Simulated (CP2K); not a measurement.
**TiH4O4 (SMILES O[Ti](O)(O)O) at GFN1-xTB**

Aim: the vertical ionisation energy of TiH4O4 at GFN1-xTB, from 2 runs. 

Program for the calculation: CP2K 2026.2.

5 further runs of the same task are left out: 3 that didn't finish, 2 set aside as unsound or not needed.

## 1. The system as given

The species is TiH4O4 (9 atoms), meant as a singlet with charge 0. As SMILES, `O[Ti](O)(O)O`. The coordinates come from a PBE0-D4/def2-TZVP relaxation. This is one conformer, not always the lowest.

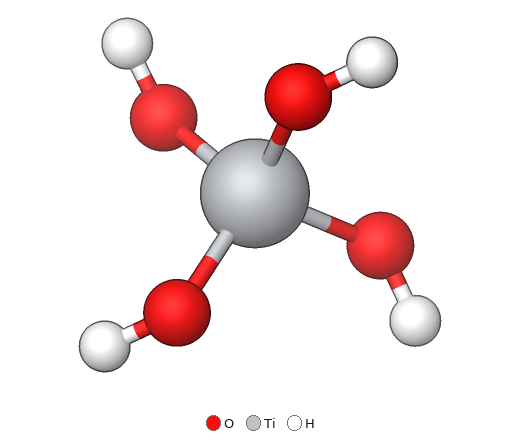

Viewed from a chosen angle; oxygen red, titanium light grey, hydrogen white.

## 2. A single-point energy at GFN1-xTB

File calc.inp:

```
&global
    project_name calc
    run_type ENERGY
    print_level MEDIUM
&end

&force_eval
    method QS
    &dft
        charge 0
        multiplicity 1
        &qs
            method XTB
            eps_default 1.0E-10
            &xtb
                gfn_type 1
                check_atomic_charges F
            &end
        &end
        &poisson
            periodic NONE
            poisson_solver ANALYTIC
        &end
        # self-consistent field
        &scf
            scf_guess ATOMIC
            eps_scf 1.0E-06
            max_scf 40
            &ot ON
                minimizer CG
                preconditioner FULL_SINGLE_INVERSE
            &end
            &outer_scf
                eps_scf 1.0E-06
                max_scf 10
            &end
        &end
        # extra output
        &print
            &moments
                periodic F
                reference COM
                max_moment 1
            &end
            &mo_cubes
                nlumo 3
                nhomo -1
                write_cube F
            &end
            &hirshfeld OFF
            &end
        &end
    &end
    # atoms, cell and kinds
    &subsys
        # box in angstrom
        &cell
            abc [angstrom] 11.5 11.8 11.8
            periodic NONE
        &end
        &coord
            O      5.107075     7.432510     4.649030
            Ti     5.232395     6.164210     5.921710
            O      6.884035     5.448810     5.855640
            O      3.996695     4.884920     5.637930
            O      4.941835     6.890400     7.544080
            H      4.418855     7.578070     3.998850
            H      7.503305     5.278150     6.566240
            H      4.109185     3.987870     5.321210
            H      4.897555     7.812130     7.801150
        &end
    &end
&end
```

Launch:

```console
$ OMP_NUM_THREADS=1 cp2k.psmp -i calc.inp -o calc.out
```

Log:

```text
CP2K| version string:                                       CP2K version 2026.2
[...]
 GLOBAL| Method name                                                        CP2K
[...]
 GLOBAL| Run type                                                         ENERGY
[...]
                             - Atoms:                                          9
[...]
                             - Spherical basis functions:                     33
[...]
 Number of electrons:                                                         32
[...]
     1 OT CG       0.80E-01    0.0     0.57425488       -20.0796770640 -2.01E+01
[...]
    32 OT CG       0.13E+00    0.0     0.00000076       -22.3388184075 -1.19E-10
  *** SCF run converged in    32 steps ***
[...]
 TB_DIPOLE| Moment [Debye]         -0.00132634      -0.00030808       0.00152158
 TB_DIPOLE| Derivative [a.u.]       0.00000000       0.00000000       0.00000000
[...]
 ENERGY| Total FORCE_EVAL ( QS ) energy [hartree]            -22.338818407533392
[...]
```

It took 2.2 s on 1 thread of Intel Xeon at 2.70GHz, shared host; peak memory 0.2 GiB.

## 3. The doublet cation at the same level

File run.inp:

```
&force_eval
    method QUICKSTEP
    &dft
        charge 1
        multiplicity 2
        uks T
        &qs
            method XTB
            eps_default 1.0E-10
            &xtb
                gfn_type 1
                check_atomic_charges F
            &end xtb
        &end qs
        # isolated system
        &poisson
            periodic NONE
            poisson_solver ANALYTIC
        &end poisson
        # SCF settings
        &scf
            scf_guess ATOMIC
            eps_scf 1.0E-06
            max_scf 40
            &ot ON
                minimizer CG
                preconditioner FULL_SINGLE_INVERSE
            &end ot
            &outer_scf
                eps_scf 1.0E-06
                max_scf 10
            &end outer_scf
        &end scf
        &print
            &moments
                periodic F
                reference COM
                max_moment 1
            &end moments
            &mo_cubes
                nlumo 3
                nhomo -1
                write_cube F
            &end mo_cubes
            &hirshfeld OFF
            &end hirshfeld
        &end print
    &end dft
    &subsys
        &cell
            abc [angstrom] 11.5 11.8 11.8
            periodic NONE
        &end cell
        &coord
            O      5.107075     7.432510     4.649030
            Ti     5.232395     6.164210     5.921710
            O      6.884035     5.448810     5.855640
            O      3.996695     4.884920     5.637930
            O      4.941835     6.890400     7.544080
            H      4.418855     7.578070     3.998850
            H      7.503305     5.278150     6.566240
            H      4.109185     3.987870     5.321210
            H      4.897555     7.812130     7.801150
        &end coord
    &end subsys
&end force_eval

&global
    project run
    run_type ENERGY
    print_level MEDIUM
&end global
```

Launch:

```console
$ OMP_NUM_THREADS=1 cp2k.psmp run.inp > run.out
```

Log:

```text
CP2K| version string:                                       CP2K version 2026.2
[...]
 GLOBAL| Method name                                                        CP2K
[...]
 GLOBAL| Run type                                                         ENERGY
[...]
                             - Atoms:                                          9
[...]
                             - Spherical basis functions:                     33
[...]
 Number of electrons:                                                         16
[...]
     1 OT CG       0.80E-01    0.1     0.30169590       -19.5534129860 -1.96E+01
[...]
     1 OT CG       0.80E-01    0.1     0.00000089       -21.7251143445 -2.07E-10
  *** SCF run converged in     1 steps ***
[...]
 TB_DIPOLE| Moment [Debye]         -0.00010651      -0.00007578       0.00005669
 TB_DIPOLE| Derivative [a.u.]       0.00000000       0.00000000       0.00000000
[...]
 ENERGY| Total FORCE_EVAL ( QS ) energy [hartree]            -21.725114344459595
[...]
```

Wall time 4.5 s (1 thread of Intel Xeon at 2.70GHz, shared host); peak memory 0.2 GiB.

## 4. What came out

At GFN1-xTB:

| quantity | value |
| --- | --- |
| singlet TiH4O4: total energy | -22.33882 Eh |
| singlet TiH4O4: dipole moment (from atomic charges alone) | 0.00 D |
| singlet TiH4O4: HOMO energy | -13.33 eV |
| singlet TiH4O4: dispersion energy | -6.21 kJ/mol |
| doublet cation: total energy | -21.72511 Eh |
| doublet cation: HOMO energy (highest over α and β) | -20.08 eV |
| doublet cation: dispersion energy | -6.21 kJ/mol |
| vertical ionisation energy (to the doublet cation) | 16.700 eV |

What this shows: The vertical ionisation energy comes to 16.70 eV (1611 kJ/mol). xTB total energies overstate such differences by several eV unless an empirical shift is taken off; none is applied here.
